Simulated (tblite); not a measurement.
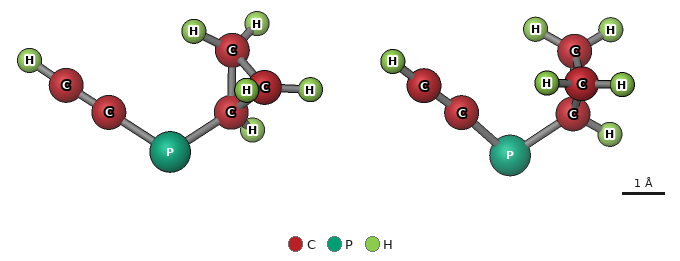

Two geometries of C5H6P (charge −1), drawn at one scale. One is the start of a relaxation, the other its converged end. A ball-and-stick model, seen face on.

Method: GFN2-xTB geometry optimisation, gas phase in tblite 0.8.0. 

Which of the two is the end point?

The right one is the relaxed one. An H atom moves most after the best rigid fit: 1.28 Å. By element the largest moves are H 1.28 Å, P 1.10 Å, C 0.69 Å. Near-neighbour distances that change, for instance: C–H 1.129 → 1.081 Å, C–H 1.112 → 1.085 Å, C–P 1.758 → 1.733 Å, C–P 1.832 → 1.851 Å. Among the angles between lasting bonds that change: C–P–C 110.5° → 97.2°, P–C–C 113.5° → 124.1°, H–C–H 120.9° → 114.2°. Groups turn about C–P by about 70°. The energy falls by 44.4 kJ/mol in 109 geometry steps. Cost: 0.54 s on 1 thread of Arm Neoverse V1, on a shared host.
